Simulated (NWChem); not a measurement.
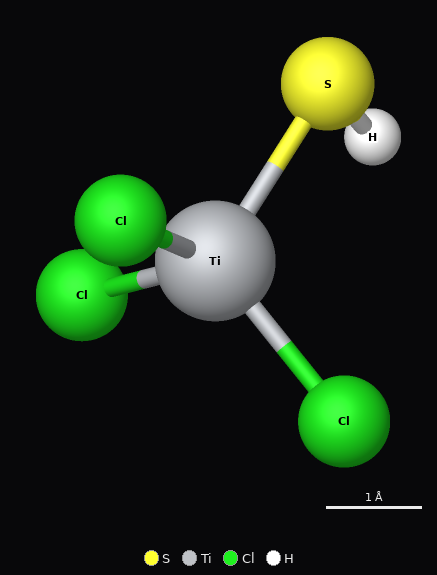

The structure as given in the input (ball-and-stick view, seen at a tilt). Sticks mark near contacts.

**Run report: TiHSCl3, energy and gradient calculation**

TiHSCl3, computed with HF/STO-3G, RHF (NWChem 7.3.0).

The geometry comes from this level: PBE0-D4/def2-TZVP.

Input file:
```python
from ase import Atoms
from ase.calculators.nwchem import NWChem

molecule = Atoms(['S', 'Ti', 'Cl', 'Cl', 'Cl', 'H'], positions=[
    [-0.927500, 0.679700, 1.423300],
    [0.383700, -0.272900, -0.142500],
    [1.935300, -1.269400, 0.985400],
    [-0.800200, -1.662300, -1.320800],
    [1.173700, 1.271500, -1.450400],
    [-1.722900, 1.189100, 0.458700],
])

calc = NWChem(
    label='cl3hsti',
    theory='scf',
    memory='2200 mb',
    basis='STO-3G',
    basispar='spherical bse',
    scf={'nopen': '0', 'rhf': None, 'thresh': '1e-08', 'maxiter': '80'},
)
molecule.calc = calc

forces = molecule.get_forces()
print("Total energy (eV):", round(molecule.get_potential_energy(), 6))
print("forces (eV/A):")
for s, f in zip(molecule.symbols, forces):
    print(f"{s:2s} {f[0]:10.5f} {f[1]:10.5f} {f[2]:10.5f}")
print("dipole (e A):", molecule.get_dipole_moment().round(4))
```

File cl3hsti.nwi:
```
title "cl3hsti"

permanent_dir cl3hsti

scratch_dir cl3hsti

start cl3hsti

geometry units angstrom nocenter noautosym noautoz
  S  -9.2749999999999999e-01 6.7969999999999997e-01 1.4233000000000000e+00
  Ti 3.8369999999999999e-01 -2.7289999999999998e-01 -1.4249999999999999e-01
  Cl 1.9353000000000000e+00 -1.2694000000000001e+00 9.8540000000000005e-01
  Cl -8.0020000000000002e-01 -1.6623000000000001e+00 -1.3208000000000000e+00
  Cl 1.1737000000000000e+00 1.2715000000000001e+00 -1.4503999999999999e+00
  H  -1.7229000000000001e+00 1.1891000000000000e+00 4.5870000000000000e-01
end

memory 2200 mb

basis spherical bse noprint
   * library STO-3G
end

scf
  nopen 0
  rhf
  thresh 1e-08
  maxiter 80
end

task scf gradient
```

Machine: 1 thread of AMD EPYC (Zen 4), 16 GiB of memory available, shared host.

Command:
```bash
export ASE_NWCHEM_COMMAND="nwchem PREFIX.nwi > PREFIX.nwo"
python run.py
```

The program's output:
```
Total energy (eV): -70686.817064
forces (eV/A):
S     0.39790   -0.32021   -1.39045
Ti   -0.93146    0.66962    1.10820
Cl    0.27105   -0.18059    0.02592
Cl   -0.00401   -0.10855   -0.10315
Cl    0.09765    0.04047   -0.11076
H     0.16892   -0.10068    0.47025
dipole (e A): [-0.2709  0.1898  0.1044]
```

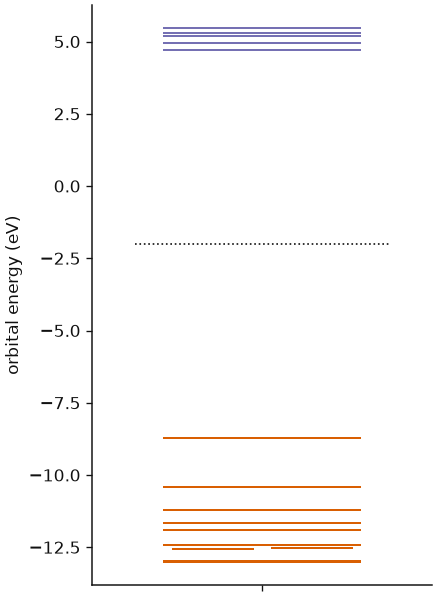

Orbital energies near the frontier; the dotted line parts filled from empty levels, and levels within 0.02 eV of each other stand side by side. Highest filled −8.73 eV, lowest empty 4.70 eV, 13.43 eV apart.

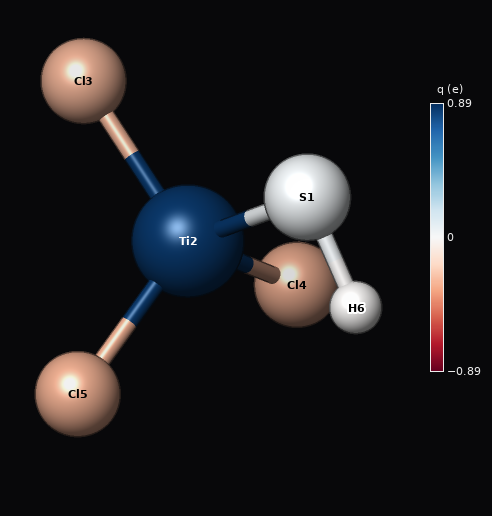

Mulliken charges, as the colour of each atom (ball-and-stick view, seen at a tilt; atoms are numbered from 1 in the order of the input). By element: S +0.04, Ti +0.85, Cl −0.30 to −0.29 and H −0.01 e.

Results in brief:

| quantity | value |
| --- | --- |
| outcome | converged |
| total energy | −2597.692635 hartree |
| basis functions | 55 |
| largest force | 1.595 eV/Å |
| HOMO | −8.73 eV |
| LUMO | 4.70 eV |
| dipole moment | 1.67 D |
| wall time | 9.9 s |
| peak memory | 0.1 GiB |
